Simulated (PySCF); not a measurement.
# C2H6AlFO (charge +1): single-point calculation

- system: C2H6AlFO, charge +1, multiplicity 2
- method: HF/cc-pVDZ, UHF (PySCF 2.14.0)

The geometry is that of the parent species in another charge or spin state. The geometry comes from this level: PBE0-D4/def2-TZVP.

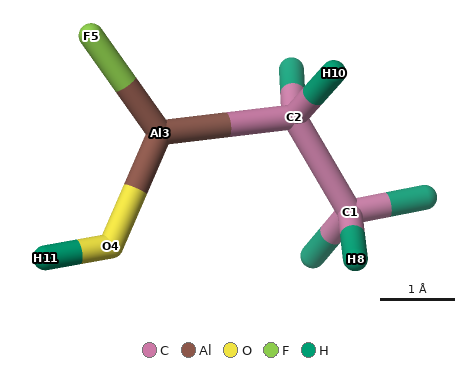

**Figure 1.** The structure as given in the input (stick view, seen at a tilt; atoms are numbered from 1 in the order of the input). Sticks mark near contacts.

## Input file (job.py)
```python
from pyscf import gto, scf

system = gto.M(
    atom='start.xyz',
    charge=1,
    basis='cc-pvdz',
    max_memory=40,
    verbose=3,
    spin=1,
)

mf = scf.UHF(system)
mf.direct_scf_tol = 1e-10
mf.max_cycle = 60
mf.conv_tol = 1e-08
mf.kernel()

e_tot = mf.e_tot
print('E(%s) = %.9f' % ('HF', e_tot))
```

## File start.xyz
```
11
C2H6AlFO
C     -0.899700     0.186700    -1.220800
C     -0.558300     0.711500     0.173900
Al     0.863800    -0.228400     1.100600
O      1.656500    -1.532400     0.375200
F      1.327600     0.231500     2.620400
H     -1.218600    -0.857700    -1.192500
H     -1.706400     0.763500    -1.682300
H     -0.038900     0.232800    -1.891600
H     -1.444200     0.690900     0.820600
H     -0.278400     1.771300     0.128400
H      2.362100    -2.026600     0.788800
```

Machine: 1 thread of Intel Xeon (Sapphire Rapids), 16 GiB of memory available, shared host.

Launch command:
```bash
OMP_NUM_THREADS=1 python job.py
```

## The program's output
```
WARN: HOMO -0.313677019179473 >= LUMO -0.313677019179473

converged SCF energy = -495.23135811693  <S^2> = 0.7577846  2S+1 = 2.0077695
E(HF) = -495.231358117
```

## Key numbers

| quantity | value |
| --- | --- |
| outcome | converged |
| total energy | −495.231358 hartree |
| basis functions | 104 |
| ⟨S²⟩ | 0.758 |
| wall time | 15 s |
| peak memory | 0.1 GiB |

The record of the run, not the program, notes: dipole of an ion depends on the origin.
